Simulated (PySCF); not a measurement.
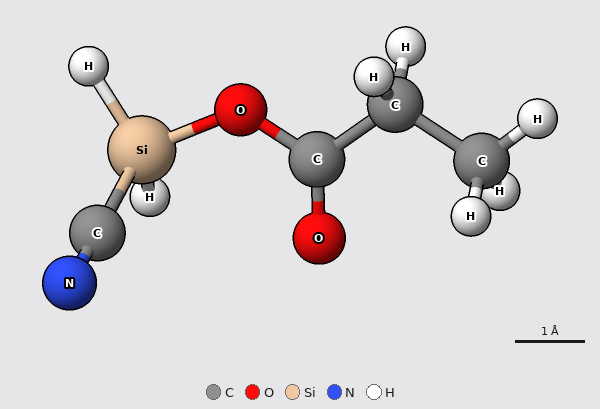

Fig. 1: The structure as given in the input (ball-and-stick view, seen at a tilt).

## Run report: C$_{4}$H$_{7}$NO$_{2}$Si (charge +4), NMR shielding calculation

System: C$_{4}$H$_{7}$NO$_{2}$Si, charge +4.
Method: GIAO BP86/cc-pVDZ NMR shielding, non-relativistic, gas phase (PySCF 2.14.0).

The run did not end well. The geometry comes from this level: GFN2-xTB.

### The input
```
{"job": {"kind": "nmr", "xc": "BP86", "basis": "cc-pVDZ", "pop": true, "scf": {"max_cycle": 90}}, "charge": 4, "multiplicity": 1}
C     -2.532540    -0.171150    -0.457273
C     -1.489957     0.023839     0.634210
C     -0.094366    -0.247716     0.140437
O      0.210217    -0.595564    -0.964971
O      0.822077    -0.062248     1.098900
Si     2.452494    -0.240668     0.882952
C      3.057483     1.107035    -0.264452
N      3.433079     1.941740    -0.952196
H     -2.468242    -1.176854    -0.864052
H     -3.530934    -0.014918    -0.057425
H     -2.362773     0.530623    -1.269396
H     -1.511150     1.045883     1.020948
H     -1.675904    -0.643008     1.480265
H      2.790079    -1.525554     0.288502
H      2.896023     0.036548     2.240018
```

The first line tells a small driver script what to run in PySCF; the rest is the geometry in Å.

Run on 1 CPU thread, shared host.

Run as:
```bash
OMP_NUM_THREADS=1 python <driver script> task.json out
```

### The program's output
```
final grid: 127776 points
cycle   1  E = -648.1843852040  dE =  4.079e+00  |g| = 1.056e+00  |ddm| = 7.695e+00
cycle   2  E = -640.7848718828  dE =  7.400e+00  |g| = 4.154e+00  |ddm| = 9.395e+00
cycle   3  E = -647.7683419563  dE = -6.983e+00  |g| = 1.431e+00  |ddm| = 7.318e+00
cycle   4  E = -645.5296730741  dE =  2.239e+00  |g| = 1.993e+00  |ddm| = 5.607e+00
cycle   5  E = -646.8372349564  dE = -1.308e+00  |g| = 1.623e+00  |ddm| = 5.630e+00
cycle   6  E = -647.7581023870  dE = -9.209e-01  |g| = 1.123e+00  |ddm| = 5.939e+00
cycle   7  E = -647.7986408363  dE = -4.054e-02  |g| = 1.049e+00  |ddm| = 5.922e+00
cycle   8  E = -648.3147156028  dE = -5.161e-01  |g| = 9.038e-01  |ddm| = 4.156e+00
cycle   9  E = -648.0810824881  dE =  2.336e-01  |g| = 9.167e-01  |ddm| = 4.134e+00
cycle  10  E = -648.0602964650  dE =  2.079e-02  |g| = 1.169e+00  |ddm| = 4.519e+00
[... 70 cycles left out ...]
cycle  81  E = -648.3192373591  dE = -2.922e-03  |g| = 8.878e-01  |ddm| = 3.616e+00
cycle  82  E = -648.4141787211  dE = -9.494e-02  |g| = 8.854e-01  |ddm| = 3.927e+00
cycle  83  E = -646.6593168582  dE =  1.755e+00  |g| = 1.736e+00  |ddm| = 4.251e+00
cycle  84  E = -648.2940465715  dE = -1.635e+00  |g| = 1.016e+00  |ddm| = 3.520e+00
cycle  85  E = -647.2405762250  dE =  1.053e+00  |g| = 1.500e+00  |ddm| = 4.821e+00
cycle  86  E = -646.9709596486  dE =  2.696e-01  |g| = 1.632e+00  |ddm| = 6.351e+00
cycle  87  E = -648.0874654337  dE = -1.117e+00  |g| = 1.107e+00  |ddm| = 5.546e+00
cycle  88  E = -648.0518664891  dE =  3.560e-02  |g| = 9.561e-01  |ddm| = 4.446e+00
cycle  89  E = -648.5146241500  dE = -4.628e-01  |g| = 5.300e-01  |ddm| = 4.441e+00
cycle  90  E = -648.1430604747  dE =  3.716e-01  |g| = 1.018e+00  |ddm| = 3.987e+00
SCF not converged, last energy = -648.1430604747
```

### Outcome

| quantity | value |
| --- | --- |
| outcome | not converged |
| total energy | −648.143060 hartree |
| HOMO | −29.05 eV |
| LUMO | −28.87 eV |
| wall time | 2.3 min |
| peak memory | 0.48 GiB |

### Diagnosis

Some settings of this run were drawn to be unusual or wrong. The run did not converge. At least one of its steps failed, so the values that rest on that step are not results.

Hardware: one thread of Arm Neoverse V1. The machine was shared with other jobs.
